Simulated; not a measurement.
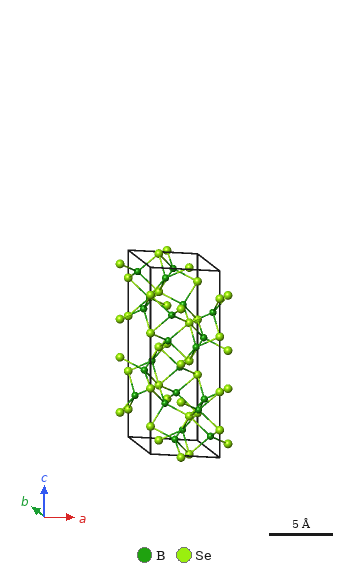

This is the input geometry for a relaxation of solid B3Se2 (built on the corundum_167 type) (coarse preliminary run). Style: ball-and-stick. Shown: the conventional cell (3 times the calculation's cell), slightly off an axis. Lengths and directions refer to the drawn axes.

Case: anti-corundum type (R-3c, No. 167).

The calculation used an electronic-structure code, DFT PBE, scalar-relativistic, plane waves, PAW.

Input file:
```yaml
crystal:
  lattice:
    - [2.8498624194, 1.645368835, 5.1871775688]
    - [-2.8498624194, 1.645368835, 5.1871775688]
    - [0.0, -3.29073767, 5.1871775688]
  atoms:
    - { symbol: B, position: [0.05625, 0.44375, 0.75] }
    - { symbol: B, position: [0.75, 0.05625, 0.44375] }
    - { symbol: B, position: [0.44375, 0.75, 0.05625] }
    - { symbol: B, position: [0.94375, 0.55625, 0.25] }
    - { symbol: B, position: [0.25, 0.94375, 0.55625] }
    - { symbol: B, position: [0.55625, 0.25, 0.94375] }
    - { symbol: Se, position: [0.85218, 0.85218, 0.85218] }
    - { symbol: Se, position: [0.64782, 0.64782, 0.64782] }
    - { symbol: Se, position: [0.14782, 0.14782, 0.14782] }
    - { symbol: Se, position: [0.35218, 0.35218, 0.35218] }
basis:
  ecutwfc: 420
kpoints:
  mp_grid: { grid: [6, 6, 6] }
hamiltonian:
  xc: pbe
scf:
  occupations: { method: gaussian, width: 0.1 }
  lower_state_search: "off"
output:
  forces: true
  stress: true
  eigenvalues: true
relax:
  adjacent_minimum: "off"
  f_tol: 0.04
  max_steps: 70
  cell: { stress_tol: 0.4 }
```

Launched with:
```bash
dft run input.yaml --threads 1 --pin off --max-ram 2560MiB --backend cpu --events-out ev --progress --plain --runs-dir out
```

### Predict the outcome.

The largest moves relative to the cell, 0.95 Å, are those of Se7, Se8, Se9 and Se10. Se7 goes along +c. Largest moves by element: Se 0.95 Å, B 0.33 Å. The volume changes by +23.4 %, with a = b 5.700 → 4.324 Å (−24.1 %), c 15.562 → 33.352 Å (+114.3 %). Among the contacts that change: Se7–Se8 3.180 → 8.720 Å, B1–Se7 2.361 → 4.471 Å, B1–B2 3.023 → 1.716 Å, Se7–Se9 3.343 → 4.028 Å. Near contacts open: B1–Se7 (2.36 → 4.47 Å), B1–Se8 (2.36 → 4.47 Å), B2–Se7 (2.36 → 4.47 Å), B2–Se8 (2.36 → 4.47 Å). Among the angles between lasting bonds that change: B1–Se10–B2 101.2° → 90.4°, Se9–B3–Se10 120.4° → 111.8°. The space group stays R-3c (No. 167). The energy falls by 8.006 eV per cell of the calculation in 31 accepted moves (35 points after the start). Largest force component: 0.35 eV/Å at the start, 0.0021 eV/Å at the end. Pressure: −5.13 GPa at the start and 0.04 GPa at the end. At 4 points the geometry stayed and the basis and grid were re-selected for the new cell (energy shift of 0.569 eV per cell of the calculation at most each time). Cost: 9 min on 1 thread of Intel(R) Xeon(R) Platinum 8488C (Sapphire Rapids) (shared host), peak memory 0.94 GiB.

Final geometry:

```xyz
10
Lattice="2.1621 1.2483 11.1173 -2.1621 1.2483 11.1173 0.0000 -2.4965 11.1173" Properties=species:S:1:pos:R:3 pbc="T T T"
B     0.9905    0.0000   25.0138
B    -0.4952    0.8578   25.0138
B    -0.4952   -0.8578   25.0138
B    -0.9905    0.0000    8.3379
B     0.4952   -0.8578    8.3379
B     0.4952    0.8578    8.3379
Se    0.0000    0.0000   29.3737
Se    0.0000    0.0000   20.6539
Se    0.0000    0.0000    3.9781
Se    0.0000    0.0000   12.6978
```

After the run, drawn alike:

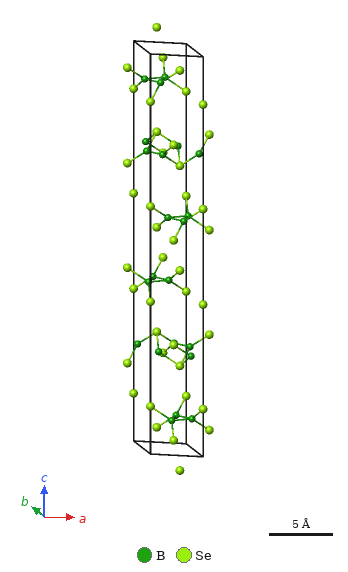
